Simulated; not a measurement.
**Two runs on C$_{8}$H$_{22}$AlN**

System: C$_{8}$H$_{22}$AlN (Al(NHMe2)Et3), multiplicity 3.
Method of run 1: UKS PBE-D4/def2-TZVP.

The geometry comes from this level: PBE-D4/def2-SVP. Text and figures count atoms from 1; the logs count them from 0 in places.

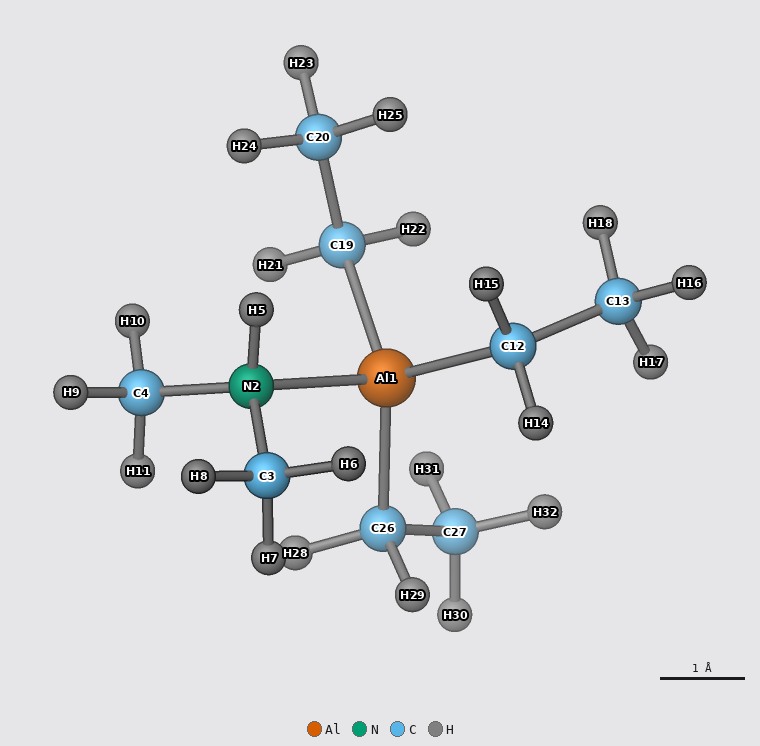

**Figure 1.** The structure (ball-and-stick view, seen at a tilt; atoms are numbered from 1 in the order of the input). Sticks mark near contacts. Bond lengths as drawn: Al–C 2.00 to 2.01 Å, Al–N 2.10 Å, C–C 1.54 Å, C–H 1.11 to 1.12 Å, C–N 1.48 Å and H–N 1.03 Å.

The input, run 1:
```yaml
crystal:
  periodic: [false, false, false]
  atoms:
    - {symbol: Al, position_ang: [-0.032104, -0.111981, -0.251464]}
    - {symbol: N, position_ang: [0.167242, -0.053567, 1.842853]}
    - {symbol: C, position_ang: [0.869520, -1.244188, 2.361868]}
    - {symbol: C, position_ang: [-1.112679, 0.197320, 2.533707]}
    - {symbol: H, position_ang: [0.775623, 0.767785, 1.984530]}
    - {symbol: H, position_ang: [1.842753, -1.349932, 1.847403]}
    - {symbol: H, position_ang: [0.262838, -2.143853, 2.141605]}
    - {symbol: H, position_ang: [1.034515, -1.184133, 3.459837]}
    - {symbol: H, position_ang: [-0.981071, 0.277626, 3.634812]}
    - {symbol: H, position_ang: [-1.562912, 1.129960, 2.146213]}
    - {symbol: H, position_ang: [-1.807817, -0.636878, 2.318000]}
    - {symbol: C, position_ang: [1.901424, -0.175278, -0.793800]}
    - {symbol: C, position_ang: [2.112351, 0.189435, -2.275561]}
    - {symbol: H, position_ang: [2.332392, -1.185620, -0.601420]}
    - {symbol: H, position_ang: [2.505421, 0.520133, -0.161706]}
    - {symbol: H, position_ang: [3.178903, 0.167540, -2.593539]}
    - {symbol: H, position_ang: [1.567591, -0.505655, -2.951143]}
    - {symbol: H, position_ang: [1.732060, 1.208404, -2.505177]}
    - {symbol: C, position_ang: [-0.900632, 1.661518, -0.601221]}
    - {symbol: C, position_ang: [-0.147061, 2.876104, -0.033998]}
    - {symbol: H, position_ang: [-1.962730, 1.673931, -0.262514]}
    - {symbol: H, position_ang: [-0.969783, 1.764690, -1.709586]}
    - {symbol: H, position_ang: [-0.596407, 3.856683, -0.309660]}
    - {symbol: H, position_ang: [-0.106564, 2.868243, 1.080787]}
    - {symbol: H, position_ang: [0.909014, 2.902649, -0.380988]}
    - {symbol: C, position_ang: [-1.144823, -1.750241, -0.562845]}
    - {symbol: C, position_ang: [-1.720223, -1.806767, -1.992297]}
    - {symbol: H, position_ang: [-1.987734, -1.805159, 0.167214]}
    - {symbol: H, position_ang: [-0.539963, -2.668290, -0.373697]}
    - {symbol: H, position_ang: [-2.339150, -2.711168, -2.186836]}
    - {symbol: H, position_ang: [-2.363531, -0.926043, -2.209844]}
    - {symbol: H, position_ang: [-0.916463, -1.803267, -2.761502]}
basis:
  gaussian: {orbitals: def2-TZVP, initial_orbitals: start.molden}
magnetization: {spin_polarized: true, initial_magnetization: 2}
hamiltonian: {xc: pbe, dispersion: d4}
scf: {omitted_lower_state_checks: [starts]}
output: {orbitals: {seedname: orbitals}}
```

Launched with:
```bash
dft run in.yaml --threads 4 --pin off --events-out ev --progress --plain --max-ram 6963MiB
```

Hardware: 4 threads of Arm Neoverse V1, 23 GiB of memory available, shared host.

Output (run 1):
```
Functional definition: PBE
  parameter kappa = 0.804
  parameter beta = 0.06672455060314922
  exchange = pbe_x(kappa = kappa, mu = beta*pi^2/3)
  correlation = pbe_c(beta = beta)
these checks for a lower state are left out or cut short: starts
2822 factors; their error is unknown
mean field evaluation 1: about -16723.3287 eV, gradient 9.6e0 eV
mean field evaluation 2: about -16723.5621 eV, gradient 3.3e-1 eV
mean field evaluation 4: about -16723.3917 eV, gradient 3.4e0 eV
mean field evaluation 8: about -16723.4987 eV, gradient 2.5e-2 eV
mean field -16723.49874706 eV, -614.5772433600 hartree, gradient 1.4e-5 eV, S^2 2.002497; 0 other end points of the search recorded, 0 dependent functions left out
reference -16723.49881944 eV, -614.5772460196 hartree; 46, 44 occupied and 402, 404 virtual orbitals, 2822 factors
Total energy: -16724.30978374 eV, -614.6070484081 hartree
Checks for a lower state left out: starts
```

For run 2 the input was changed thus:
```diff
-magnetization: {spin_polarized: true, initial_magnetization: 2}
```

Predict how the results change.

With the same method and basis, run 2 lies 119.2 kcal/mol lower. The HOMO goes from −0.63 to −5.02 eV. The LUMO goes from −6.12 to −0.52 eV. Where the LUMO lies below the HOMO, the two belong to different spins, or the levels aren't filled from the bottom. On the same kind of shared host run 2 took about 0.36 times as long.

Output (run 2):
```
Functional definition: PBE
  parameter kappa = 0.804
  parameter beta = 0.06672455060314922
  exchange = pbe_x(kappa = kappa, mu = beta*pi^2/3)
  correlation = pbe_c(beta = beta)
these checks for a lower state are left out or cut short: starts
2822 factors; their error is unknown
mean field evaluation 1: about -16728.5580 eV, gradient 1.4e1 eV
mean field evaluation 2: about -16728.7577 eV, gradient 1.9e-1 eV
mean field evaluation 4: about -16728.6687 eV, gradient 1.2e-3 eV
mean field -16728.66868390 eV, -614.7672350343 hartree, gradient 1.9e-5 eV, S^2 0.000000; 0 other end points of the search recorded, 0 dependent functions left out
reference -16728.66875349 eV, -614.7672375918 hartree; 45, 45 occupied and 403, 403 virtual orbitals, 2822 factors
Total energy: -16729.47971779 eV, -614.7970399802 hartree
Checks for a lower state left out: starts
```

The two runs side by side:

| quantity | run 1 | run 2 |
| --- | --- | --- |
| outcome | converged | converged |
| total energy (hartree) | −614.607048 | −614.797040 |
| HOMO (eV) | −0.63 | −5.02 |
| LUMO (eV) | −6.12 | −0.52 |
| ⟨S²⟩ | 2.002 | – |
| basis functions | 448 | 448 |
| wall time (shared host) | 34 s | 12 s |
